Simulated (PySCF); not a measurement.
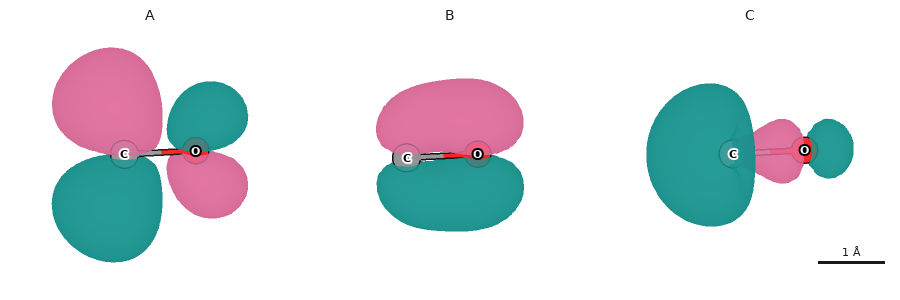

The picture shows: CO. Three frontier orbitals, each drawn at the value that holds 80 % of its norm (teal and pink are the two phases), in no order; of a degenerate pair one member is drawn.

The calculation used PBE0/6-311G(d,p), non-relativistic, at a bond length of 1.127 Å (PySCF 2.14.0).

> Label each orbital by symmetry, say whether it is occupied, and order them by energy.

Orbital B: π, occupied, −13.41 eV; bonding, with no node between the atoms.
Orbital C: σ, occupied, −10.62 eV; mainly on C (90 %).
Orbital A: π, empty, −0.46 eV; antibonding, with a node between the atoms.
